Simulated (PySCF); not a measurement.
**NMR shielding calculation of C$_{6}$H$_{12}$Si**

System: C$_{6}$H$_{12}$Si.
Method: GIAO PBE0/pcSseg-1 NMR shielding, non-relativistic, gas phase (PySCF 2.14.0).

The geometry comes from this level: GFN2-xTB. Figures and captions count atoms from 1; the log counts them from 0 in places.

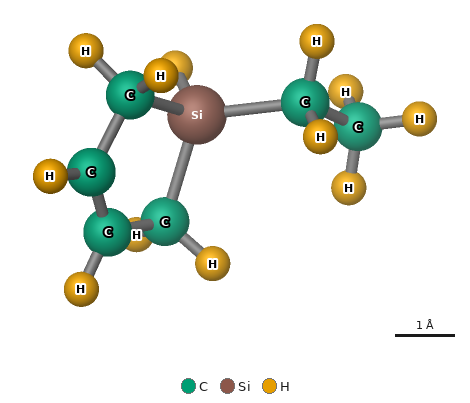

**Figure 1.** The structure as given in the input (ball-and-stick view, seen at a tilt). Bond lengths as drawn: C–C 1.32 to 1.52 Å, C–H 1.08 to 1.09 Å, C–Si 1.90 to 1.91 Å and H–Si 1.47 Å.

## The input
```
{"job": {"kind": "nmr", "xc": "PBE0", "basis": "pcSseg-1", "pop": true}, "charge": 0, "multiplicity": 1}
C      2.739287    -0.141187     0.561624
C      1.634900     0.697343    -0.071679
Si     0.111466    -0.337898    -0.555728
C     -1.351795     0.716810    -1.180851
C     -2.433989     0.474917    -0.172251
C     -2.203129    -0.346905     0.836087
C     -0.864121    -1.014731     0.941636
H      2.379714    -0.631679     1.463046
H      3.595028     0.477539     0.827909
H      3.077175    -0.910981    -0.127909
H      2.033530     1.195730    -0.956188
H      1.344272     1.486611     0.624333
H      0.486589    -1.396343    -1.508469
H     -1.698592     0.414718    -2.169674
H     -1.134774     1.784193    -1.246873
H     -3.378794     0.984268    -0.301939
H     -2.944583    -0.560500     1.593669
H     -0.410302    -0.784639     1.907432
H     -0.991685    -2.098014     0.916631
```

The first line tells a small driver script what to run in PySCF; the rest is the geometry in Å.

Machine: 1 CPU thread, shared host.

Launch command:
```bash
OMP_NUM_THREADS=1 python <driver script> task.json out
```

## Output
```
coarse grid: 15584 points
cycle   1  E = -524.7855808766  dE =  6.672e-01  |g| = 5.045e-01  |ddm| = 3.820e+00
cycle   2  E = -524.7672293323  dE =  1.835e-02  |g| = 5.747e-01  |ddm| = 9.380e-01
cycle   3  E = -524.8543170780  dE = -8.709e-02  |g| = 3.210e-02  |ddm| = 5.326e-01
cycle   4  E = -524.8545399494  dE = -2.229e-04  |g| = 1.197e-02  |ddm| = 5.024e-02
cycle   5  E = -524.8545697634  dE = -2.981e-05  |g| = 5.250e-03  |ddm| = 1.747e-02
cycle   6  E = -524.8545764675  dE = -6.704e-06  |g| = 1.272e-03  |ddm| = 5.102e-03
final grid: 143640 points
cycle   7  E = -524.8968505656  dE = -3.183e-05  |g| = 9.046e-03  |ddm| = 2.664e-02
cycle   8  E = -524.8968405602  dE =  1.001e-05  |g| = 1.103e-02  |ddm| = 1.713e-02
cycle   9  E = -524.8968720219  dE = -3.146e-05  |g| = 1.106e-03  |ddm| = 9.585e-03
cycle  10  E = -524.8968722976  dE = -2.757e-07  |g| = 3.557e-04  |ddm| = 1.128e-03
cycle  11  E = -524.8968723297  dE = -3.214e-08  |g| = 4.385e-05  |ddm| = 3.439e-04
cycle  12  E = -524.8968723301  dE = -3.910e-10  |g| = 1.883e-05  |ddm| = 6.073e-05
```

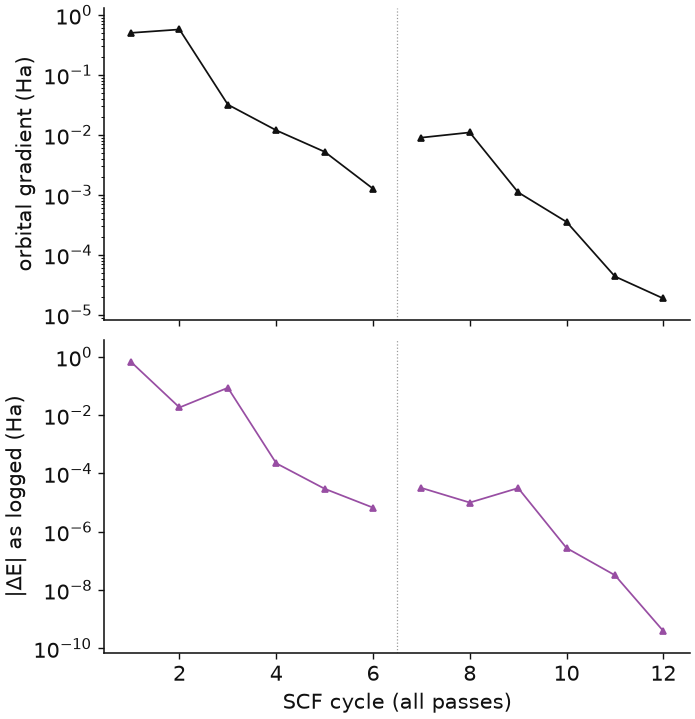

**Figure 2.** Convergence of the self-consistent field: orbital gradient and size of the energy change against the SCF cycle. The dotted line marks the change from a coarse to the final integration grid. The first 6 cycles use a coarse grid, the final grid takes over at cycle 7, and the field converges after 12 cycles in all.

```
converged SCF energy = -524.8968723301

GIAO shielding tensors (ppm)
atom      isotropic    diamagn.    paramagn.     s11        s22        s33       span
  0 C      176.072     245.815     -69.743    169.089    171.016    188.110     19.020
  1 C      177.379     253.334     -75.955    173.871    174.575    183.690      9.818
  2 Si     351.103     881.316    -530.213    307.637    366.936    378.736     71.099
  3 C      167.497     254.419     -86.922    155.704    158.399    188.389     32.685
  4 C       48.375     255.224    -206.849    -60.626     65.261    140.490    201.116
  5 C       48.863     255.070    -206.207    -60.172     66.312    140.449    200.621
  6 C      168.531     254.030     -85.499    156.133    160.428    189.033     32.900
  7 H       30.725      30.143       0.582     25.496     30.387     36.291     10.795
  8 H       30.259      27.400       2.859     25.008     27.521     38.249     13.241
  9 H       30.723      28.996       1.727     26.262     28.830     37.077     10.814
 10 H       30.851      31.535      -0.684     25.498     29.826     37.229     11.731
 11 H       31.041      33.071      -2.031     26.413     30.156     36.553     10.140
 12 H       27.187      30.332      -3.145     24.156     25.088     32.317      8.161
 13 H       29.993      30.681      -0.689     25.443     27.513     37.022     11.579
 14 H       30.255      32.142      -1.886     25.819     28.556     36.391     10.573
 15 H       25.627      29.934      -4.307     23.239     26.288     27.356      4.117
 16 H       25.617      30.045      -4.428     23.216     26.374     27.261      4.045
 17 H       30.164      32.548      -2.383     25.391     28.940     36.162     10.772
 18 H       29.992      30.984      -0.992     25.379     27.662     36.935     11.556
```

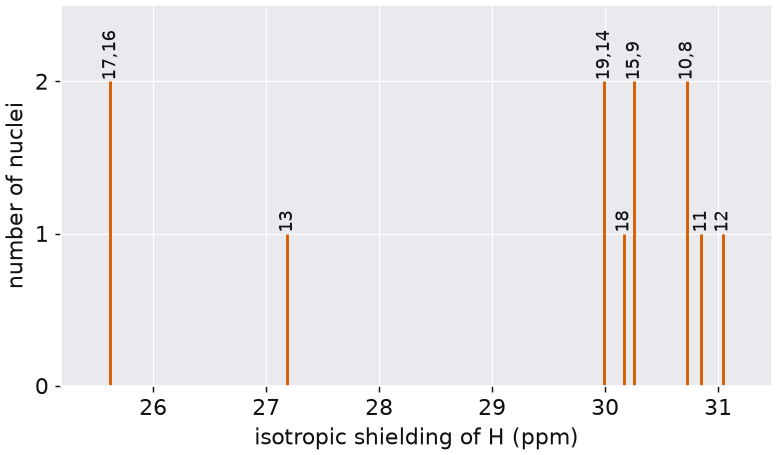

**Figure 3.** Isotropic shieldings of the hydrogen nuclei in this fixed geometry, labelled by atom number; shielding grows to the right, so chemical shift grows to the left. The least shielded is H17 (25.6 ppm), the most shielded H12 (31.0 ppm).

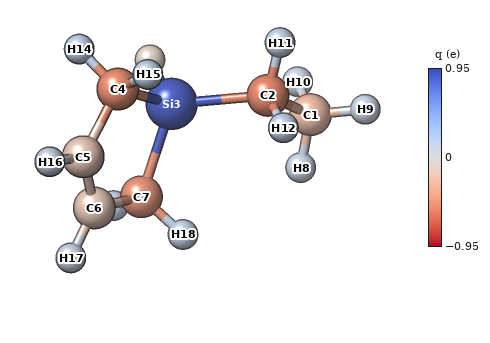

**Figure 4.** Mulliken charges, as the colour of each atom (ball-and-stick view, seen at a tilt; atoms are numbered from 1 in the order of the input; Mulliken charges depend strongly on the basis). By element: C −0.57 to −0.16, Si +0.91 and H −0.08 to +0.15 e.

## Key numbers

| quantity | value |
| --- | --- |
| outcome | converged |
| total energy | −524.896872 hartree |
| HOMO | −6.94 eV |
| LUMO | 0.84 eV |
| dipole moment | 0.58 D |
| isotropic shielding, C | 48.4 to 177.4 ppm |
| isotropic shielding, Si | 351.1 ppm |
| isotropic shielding, H | 25.6 to 31.0 ppm |
| wall time | 30 s |
| peak memory | 0.87 GiB |

## Remarks

Settings chosen away from the usual ones: PBE0/pcSseg-1.

Hardware: one thread of Intel Xeon Platinum 8488C. The machine was shared with other jobs.
